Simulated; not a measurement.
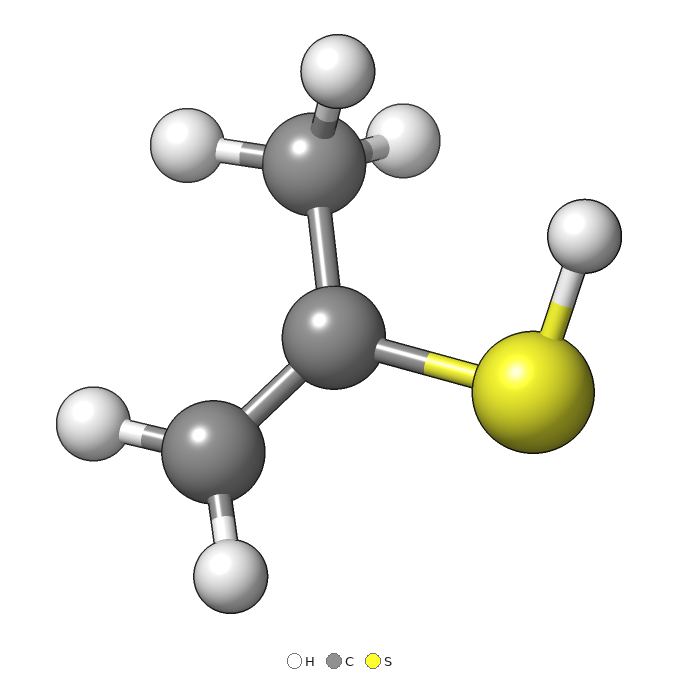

The picture shows a molecular structure as a ball-and-stick model. Every bond is drawn as one stick, whatever its order.

Computed geometry: PBE0-D4/def2-TZVP optimisation.

Give the formula.

C₃H₆S, 10 atoms: 3 carbon, 6 hydrogen and 1 sulfur.

What is the point group of this geometry?

C1.

More results for the same structure follow; atom numbers are the same in all pictures, views and colours differ.

## Charges

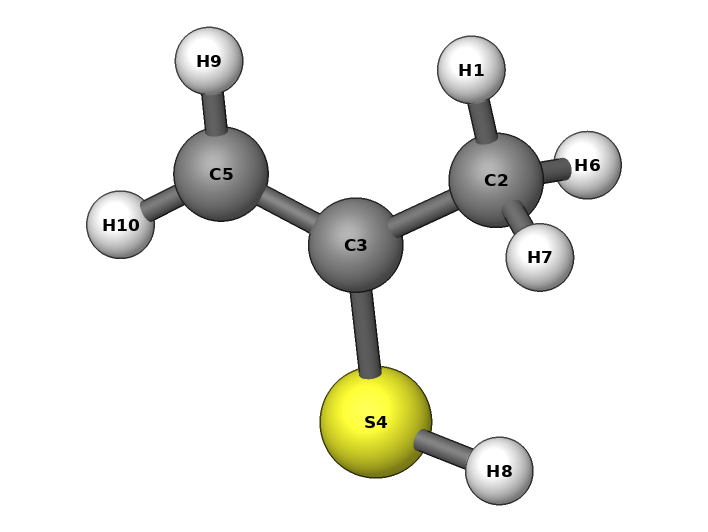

The questions are on Mulliken charges. Properties computed with RKS PBE0-D4/def2-TZVP.

Give the Mulliken charges atom by atom.

```csv
atom,value (e)
H1,0.13
C2,−0.38
C3,0.09
S4,−0.18
C5,−0.34
H6,0.15
H7,0.13
H8,0.15
H9,0.13
H10,0.13
```

## Dipole moment

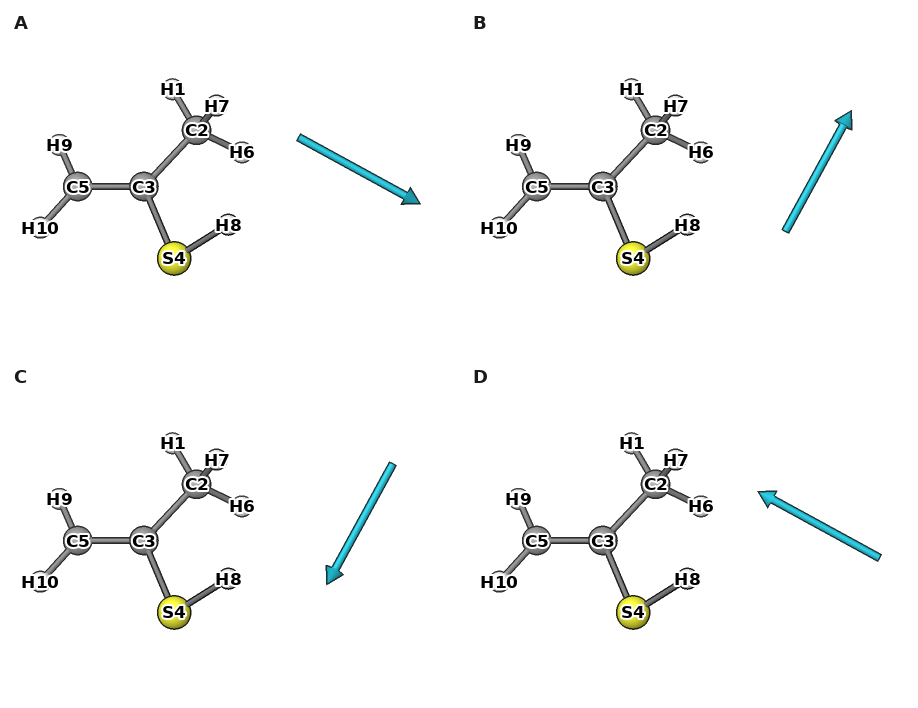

The same molecule four times, each with an arrow. Method: RKS PBE0-D4/def2-TZVP.

Which arrow points along the dipole moment, from the negative to the positive end?

B. The dipole moment is 1.52 D; it points from the side of H10 to the side of H1, H7 (the outermost atoms at the two ends).

## Vibrations

Harmonic vibrations computed with RKS PBE0-D4/def2-TZVP at a stationary point of the same level.

List the wavenumbers.

24 modes: 152, 208, 330, 386, 455, 654, 705, 901, 938, 952, 1027, 1065, 1233, 1397, 1433, 1466, 1481, 1700, 2713, 3043, 3106, 3139, 3164, 3253 cm⁻¹.

Mulliken values depend strongly on the basis set and can even reverse the polarity of a bond.

Wall-clock times with 10 atoms in the input: PBE0-D4/def2-TZVP, 29 s; PBE0-D4/def2-TZVP vibrational analysis, 85 s. They ran on 4 threads (processor not recorded). Each time covers all that its run computed. The program was a development build.
